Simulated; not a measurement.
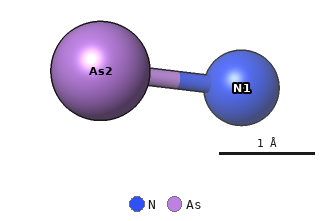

The structure as given in the input (ball-and-stick view, seen at a tilt; atoms are numbered from 1 in the order of the input).

## AsN: one change and its effect

System: AsN.
Method of run 1: RHF/def2-SVP.

Text and figures count atoms from 1; the logs count them from 0 in places.

Input, run 1:
```yaml
crystal:
  periodic: [false, false, false]
  atoms:
    - { symbol: "N", position_ang: [0.0, 0.0, -0.02805088] }
    - { symbol: As, position_ang: [0.0, 0.0, 1.60144088] }
basis:
  gaussian: { orbitals: def2-SVP }
hamiltonian:
  xc: hf
relax:
  f_tol: 0.002
  max_steps: 150
```

Launched with:
```bash
dft run input.yaml --threads 1 --pin off --max-ram 2560MiB --backend cpu --events-out ev --progress --plain --runs-dir out
```

Hardware: 1 thread of Intel Xeon @ 2.50GHz (Skylake/Cascade Lake), 189 GiB of memory available, shared host.

Output, shortened to warnings, some set-up lines, iterations and results (run 1):
```
[...]
mean field evaluation 1: about -62262.2033 eV, gradient 3.9e1 eV
mean field evaluation 2: about -62262.2322 eV, gradient 3.9e1 eV
mean field evaluation 4: about -62266.2905 eV, gradient 2.7e0 eV
mean field evaluation 8: about -62266.3372 eV, gradient 2.2e-1 eV
relax step   1: F+E_penalty+E_count = -62266.33756594 eV  Δ(F+E_penalty+E_count) = +0.000e0 eV  max|allowed force component| = 3.974e0 eV/Å  Δτ_max = 0.0000 Å  (41 SCF iters, …
mean field evaluation 16: about -62266.4215 eV, gradient 3.0e-2 eV
relax step   2: F+E_penalty+E_count = -62266.46120121 eV  Δ(F+E_penalty+E_count) = -1.236e-1 eV  max|allowed force component| = 7.528e-1 eV/Å  Δτ_max = 0.0254 Å  (37 SCF …
relax step   3: F+E_penalty+E_count = -62266.46502577 eV  Δ(F+E_penalty+E_count) = -3.825e-3 eV  max|allowed force component| = 6.243e-2 eV/Å  Δτ_max = 0.0055 Å  (31 SCF …
mean field evaluation 32: about -62266.4649 eV, gradient 1.0e-4 eV
relax step   4: F+E_penalty+E_count = -62266.46488667 eV  Δ(F+E_penalty+E_count) = +1.391e-4 eV  max|allowed force component| = 1.578e-1 eV/Å  Δτ_max = 0.0014 Å  (31 SCF …
relax step   5: F+E_penalty+E_count = -62266.46505130 eV  Δ(F+E_penalty+E_count) = -2.553e-5 eV  max|allowed force component| = 4.805e-5 eV/Å  Δτ_max = 0.0004 Å  (27 SCF …
486 factors; integrals over basis functions are off by at most 4.0e-4 eV
mean field -62266.46505130 eV, -2288.2503849094 hartree, gradient 2.4e-5 eV, S^2 0.000000; 1 other end points of the search recorded, 0 dependent functions left out
the calculation of the forces begins
reference -62266.46505130 eV, -2288.2503849094 hartree; 20, 20 occupied and 26, 26 virtual orbitals, 486 factors
Total energy: -62266.46505130 eV, -2288.2503849094 hartree
Atom 0 at     0.000000    -0.000000     0.002401 Å, force    -0.000000    -0.000000     0.000048 eV/Å
Atom 1 at    -0.000000     0.000000     1.570989 Å, force     0.000000     0.000000    -0.000048 eV/Å
Dipole moment:     0.000000     0.000000     0.686867 e Å
```

The input of run 2 differs as follows (lines with − go, lines with + come):
```diff
-  xc: hf
+  xc: lda
```

Predict how the results change.

The total energies belong to different methods, so their difference says nothing on which is more stable or more accurate. The functional changes from hf to LDA.

Output, shortened to warnings, some set-up lines, iterations and results (run 2):
```
[...]
mean field evaluation 1: about -62203.2828 eV, gradient 8.3e1 eV
mean field evaluation 2: about -62078.7883 eV, gradient 1.8e2 eV
mean field evaluation 4: about -62219.0202 eV, gradient 1.3e1 eV
mean field evaluation 8: about -62219.5274 eV, gradient 7.6e-2 eV
mean field evaluation 16: about -62219.4828 eV, gradient 2.8e-6 eV
relax step   1: F+E_penalty+E_count = -62219.48280058 eV  Δ(F+E_penalty+E_count) = +0.000e0 eV  max|allowed force component| = 8.533e-1 eV/Å  Δτ_max = 0.0000 Å  (26 SCF …
relax step   2: F+E_penalty+E_count = -62219.48907388 eV  Δ(F+E_penalty+E_count) = -6.273e-3 eV  max|allowed force component| = 2.922e-1 eV/Å  Δτ_max = 0.0054 Å  (26 SCF …
mean field evaluation 32: about -62219.4899 eV, gradient 1.4e-5 eV
relax step   3: F+E_penalty+E_count = -62219.48987037 eV  Δ(F+E_penalty+E_count) = -7.965e-4 eV  max|allowed force component| = 7.977e-3 eV/Å  Δτ_max = 0.0028 Å  (27 SCF …
relax step   4: F+E_penalty+E_count = -62219.48987082 eV  Δ(F+E_penalty+E_count) = -4.465e-7 eV  max|allowed force component| = 3.866e-3 eV/Å  Δτ_max = 0.0001 Å  (17 SCF …
relax step   5: F+E_penalty+E_count = -62219.48987095 eV  Δ(F+E_penalty+E_count) = -1.370e-7 eV  max|allowed force component| = 8.243e-8 eV/Å  Δτ_max = 0.0000 Å  (16 SCF …
535 factors; their error is unknown
mean field -62219.48987095 eV, -2286.5240788726 hartree, gradient 2.7e-5 eV, S^2 0.000000; 1 other end points of the search recorded, 0 dependent functions left out
the calculation of the forces begins
reference -62219.48989000 eV, -2286.5240795726 hartree; 20, 20 occupied and 26, 26 virtual orbitals, 535 factors
Total energy: -62219.48989000 eV, -2286.5240795726 hartree
Atom 0 at     0.000000     0.000000    -0.019886 Å, force    -0.000000     0.000000    -0.000000 eV/Å
Atom 1 at    -0.000000    -0.000000     1.593276 Å, force     0.000000    -0.000000     0.000000 eV/Å
Dipole moment:    -0.000000     0.000000     0.547748 e Å
```

The two runs side by side:

| quantity | run 1 | run 2 |
| --- | --- | --- |
| outcome | converged | converged |
| total energy (hartree) | −2288.250385 | −2286.524080 |
| largest force (eV/Å) | 0.000 | 0.000 |
| basis functions | 46 | 46 |
| wall time (shared host) | 8.6 s | 6.6 s |
